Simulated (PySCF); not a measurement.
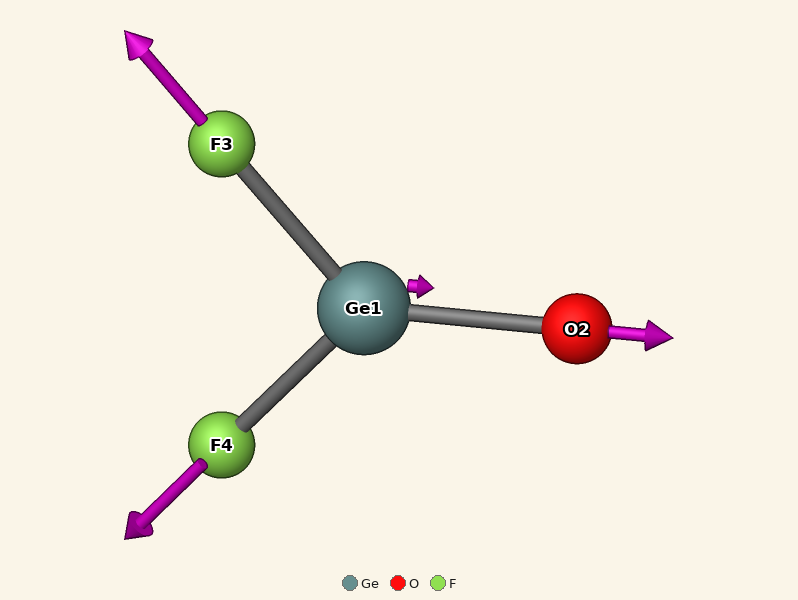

The arrows show one normal mode. Harmonic vibrations computed with RKS-based PBE0, Ge def2-TZVP, O def2-TZVP, F def2-TZVP; non-relativistic; density fitting (PySCF 2.14.0) at a stationary point of the same level.

> Describe the motion.

Mostly in-phase stretching of 2 Ge–F bonds.

> At what wavenumber does it lie?

737 cm⁻¹, symmetry a1 in C2v, infrared intensity 43 km/mol; it is mode 4 of 6 counted from the lowest.

Cost: the PySCF run behind this (4 atoms in its input) took 57 s of wall time on 4 threads of Arm Neoverse N1. The host was shared with other jobs, which can slow a run.
